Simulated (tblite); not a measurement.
```xyz
16
charge 0, multiplicity 1
F     3.3360   -0.2173    0.6538
C     2.3687   -0.4028   -0.3135
Si    0.8203    0.6275    0.1199
C    -0.5312   -0.1880    1.1942
C    -1.6038   -0.5162    0.1513
C    -1.4712    0.5129   -0.9721
O    -0.1022    0.7280   -1.2273
H     2.1899   -1.4798   -0.3614
H     2.8137   -0.0826   -1.2573
H     1.2140    1.9494    0.6069
H    -0.2369   -1.0767    1.7467
H    -0.9178    0.5263    1.9202
H    -2.6107   -0.5036    0.5678
H    -1.4144   -1.5065   -0.2656
H    -1.9265    1.4631   -0.6742
H    -1.9356    0.1752   -1.9010
```

What structure does this define?

The molecule is C₄H₉FOSi. SMILES: `FC[Si@@H]1CCCO1`. Independent rings (smallest set): 1 of 5 members. Among its groups: C–F bond, Si–H bond, Si–O bond. The point group is C1. Coordination, clear cases only: 4 C tetrahedral; 1 O bent.

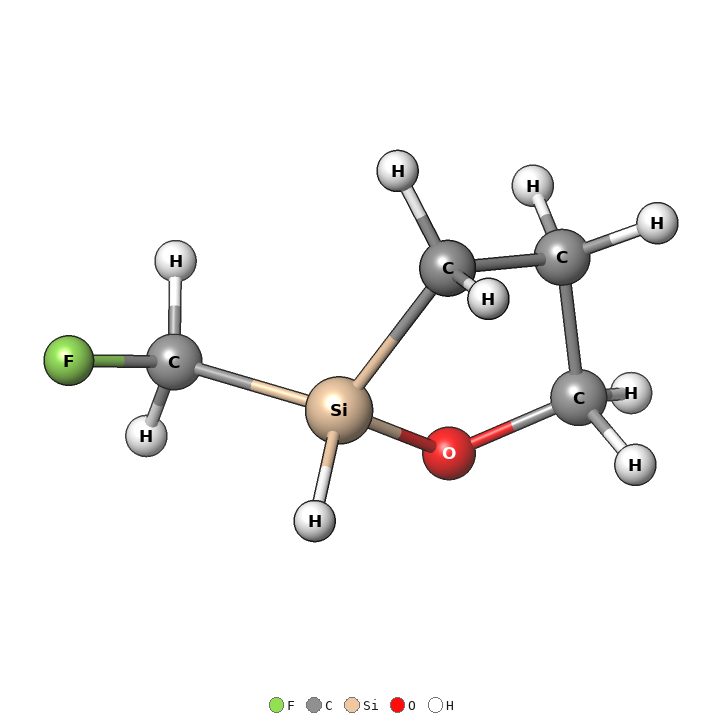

Simulated data, not a measurement (program: tblite).

The GFN2-xTB harmonic vibrations run behind this (16 atoms in its input) took 0.43 s of wall time on one thread of Arm Neoverse V2, with a peak memory of 0.18 GiB. The host was shared, so the time is rough.
